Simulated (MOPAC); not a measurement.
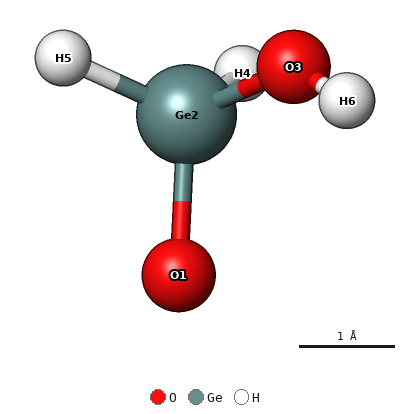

The structure as given in the input (ball-and-stick view, seen at a tilt; atoms are numbered from 1 in the order of the input). Sticks mark near contacts. Bond lengths as drawn: Ge–H 1.51 Å, Ge–O 1.67 to 1.69 Å and H–O 0.91 Å.

**Run report: GeH3O2 (charge +1), single-point calculation**

- system: GeH3O2, charge +1
- method: PM7, closed shell, dispersion built in (MOPAC 23.2.5)

The geometry was optimised with PM7.

**Input file (calc.mop)**
```
PM7 1SCF CHARGE=1 SINGLET DISP AUX(PRECISION=6) T=10M THREADS=1
GeH3O2 charge 1

O -1.575464 1 -0.430678 1 0.583047 1
Ge -0.268866 1 0.174899 1 -0.306596 1
O 1.114789 1 -0.024342 1 0.612926 1
H -0.032155 1 -0.689238 1 -1.520991 1
H -0.400297 1 1.670935 1 -0.455439 1
H 1.362038 1 -0.350149 1 1.421358 1
```

Run as:
```bash
mopac calc.mop
```

**What the program printed**
```
MOPAC v23.2.5
PM7 CALCULATION RESULTS

 *  PM7        - The PM7 Hamiltonian to be used
 *  SINGLET    - SPIN STATE DEFINED AS A SINGLET
 *
 *
 *
 *                 CHARGE ON SYSTEM = +1
 *
 *
 *
 *  1SCF       - DO 1 SCF AND THEN STOP
 *  THREADS=1  - MULTI-THREADING NOT USED
 *  AUX        - OUTPUT AUXILIARY INFORMATION
 *  DISP       - PRINT DISPERSION AND HYDROGEN BOND ENERGIES
PM7 1SCF CHARGE=1 SINGLET DISP AUX(PRECISION=6) T=10M THREADS=1
 GeH3O2 charge 1

   ATOM   CHEMICAL          X               Y               Z
  NUMBER   SYMBOL      (ANGSTROMS)     (ANGSTROMS)     (ANGSTROMS)

     1       O         -1.57546400  *  -0.43067800  *   0.58304700  *
     2      Ge         -0.26886600  *   0.17489900  *  -0.30659600  *
     3       O          1.11478900  *  -0.02434200  *   0.61292600  *
     4       H         -0.03215500  *  -0.68923800  *  -1.52099100  *
     5       H         -0.40029700  *   1.67093500  *  -0.45543900  *
     6       H          1.36203800  *  -0.35014900  *   1.42135800  *

          CARTESIAN COORDINATES

    NO.       ATOM           X           Y           Z

     1         O         -1.5755     -0.4307      0.5830
     2        Ge         -0.2689      0.1749     -0.3066
     3         O          1.1148     -0.0243      0.6129
     4         H         -0.0322     -0.6892     -1.5210
     5         H         -0.4003      1.6709     -0.4554
     6         H          1.3620     -0.3501      1.4214

           Empirical Formula: H3 O2 Ge  =     6 atoms

      MOLECULAR POINT GROUP   :   Cs

 SINGLET STATE CALCULATION

      RHF CALCULATION, NO. OF DOUBLY OCCUPIED LEVELS = 9

 -------------------------------------------------------------------------------
 PM7 1SCF CHARGE=1 SINGLET DISP AUX(PRECISION=6) T=10M THREADS=1
 GeH3O2 charge 1

     1SCF WAS SPECIFIED, SO BFGS WAS NOT USED
     SCF FIELD WAS ACHIEVED

                              PM7 CALCULATION

          FINAL HEAT OF FORMATION =        214.14596 KCAL/MOL =     895.98671 KJ/MOL

          TOTAL ENERGY            =     -16285.31805 KCAL/MOL = ELECTRONIC ENERGY + CORE-CORE REPULSION
          ENERGY OF ATOMS         =      16499.52505 KCAL/MOL
                              SUM =        214.20701 KCAL/MOL
          DISPERSION ENERGY       =         -0.06104 KCAL/MOL
                              SUM =        214.14596 KCAL/MOL = FINAL HEAT OF FORMATION

          TOTAL ENERGY            =       -706.19823 EV
          ELECTRONIC ENERGY       =      -1474.60078 EV
          CORE-CORE REPULSION     =        768.40255 EV
          COSMO AREA              =         92.80 SQUARE ANGSTROMS
          COSMO VOLUME            =         78.29 CUBIC ANGSTROMS

          IONIZATION POTENTIAL    =         16.790155 EV
          HOMO LUMO ENERGIES (EV) =        -16.790-10.132
          NO. OF FILLED LEVELS    =          9
          MOLECULAR WEIGHT        =        107.6125         POINT GROUP:  Cs

          MOLECULAR DIMENSIONS (Angstroms)

            Atom       Atom       Distance
            H     6    H     4     3.27356
            H     5    O     1     2.61341
            H     6    H     5     1.94990

          SCF CALCULATIONS        =          1

          WALL-CLOCK TIME         =      0.012 SECONDS
          COMPUTATION TIME        =      0.010 SECONDS

   ATOM   CHEMICAL          X               Y               Z
  NUMBER   SYMBOL      (ANGSTROMS)     (ANGSTROMS)     (ANGSTROMS)

     1       O         -1.57546400  *  -0.43067800  *   0.58304700  *
     2      Ge         -0.26886600  *   0.17489900  *  -0.30659600  *
     3       O          1.11478900  *  -0.02434200  *   0.61292600  *
     4       H         -0.03215500  *  -0.68923800  *  -1.52099100  *
     5       H         -0.40029700  *   1.67093500  *  -0.45543900  *
     6       H          1.36203800  *  -0.35014900  *   1.42135800  *

                             CARTESIAN COORDINATES

   1    O       -1.575464000    -0.430678000     0.583047000
   2   Ge       -0.268866000     0.174899000    -0.306596000
   3    O        1.114789000    -0.024342000     0.612926000
   4    H       -0.032155000    -0.689238000    -1.520991000
   5    H       -0.400297000     1.670935000    -0.455439000
   6    H        1.362038000    -0.350149000     1.421358000

           Empirical Formula: H3 O2 Ge  =     6 atoms

      MOLECULAR POINT GROUP   :   Cs

                  EIGENVALUES
 -33.95092 -33.43047 -26.08847 -21.39300 -19.51884 -18.71418 -17.32122 -17.26816
 -16.79016 -10.13169  -5.90605  -5.42185  -4.10424  -3.60107   1.86623

              NET ATOMIC CHARGES AND DIPOLE CONTRIBUTIONS

  ATOM NO.   TYPE          CHARGE      No. of ELECS.   s-Pop       p-Pop
    1          O          -0.107913        6.1079     1.90571     4.20220
    2         Ge           0.819890        3.1801     1.16084     2.01927
    3          O          -0.768838        6.7688     1.67422     5.09461
    4          H           0.322578        0.6774     0.67742
    5          H           0.322303        0.6777     0.67770
    6          H           0.411979        0.5880     0.58802
 DIPOLE           X         Y         Z       TOTAL
 POINT-CHG.    -1.175     1.558    -3.858     4.323
 HYBRID         0.174    -0.385     0.913     1.006
 SUM           -1.001     1.172    -2.945     3.324

          ATOMIC ORBITAL ELECTRON POPULATIONS

     Atom    s        px        py        pz
    1  O   1.90571   1.67198   0.89053   1.63969
    2 Ge   1.16084   0.45055   0.84959   0.71913
    3  O   1.67422   1.72996   1.81093   1.55373
    4  H   0.67742
    5  H   0.67770
    6  H   0.58802

 *                    *
 * JOB ENDED NORMALLY *
 *                    *

 TOTAL JOB TIME:             0.02 SECONDS

 == MOPAC DONE ==
```

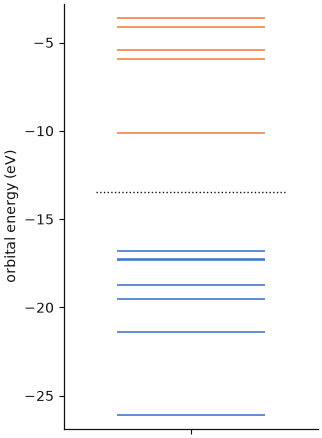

Orbital energies near the frontier; the dotted line parts filled from empty levels, and levels within 0.02 eV of each other stand side by side. Highest filled −16.79 eV, lowest empty −10.13 eV, 6.66 eV apart.

**Summary**

| quantity | value |
| --- | --- |
| outcome | converged |
| total energy | −25.952306 hartree |
| dispersion energy | −0.000097 hartree |
| heat of formation | 214.15 kcal/mol |
| basis functions | 15 |
| HOMO | −16.79 eV |
| LUMO | −10.13 eV |
| hardware | 1 thread of AMD EPYC (Zen 3), 192 GiB of memory available, shared host |
| peak memory | 0.083 GiB |

MOPAC's energies along a path are heats of formation.
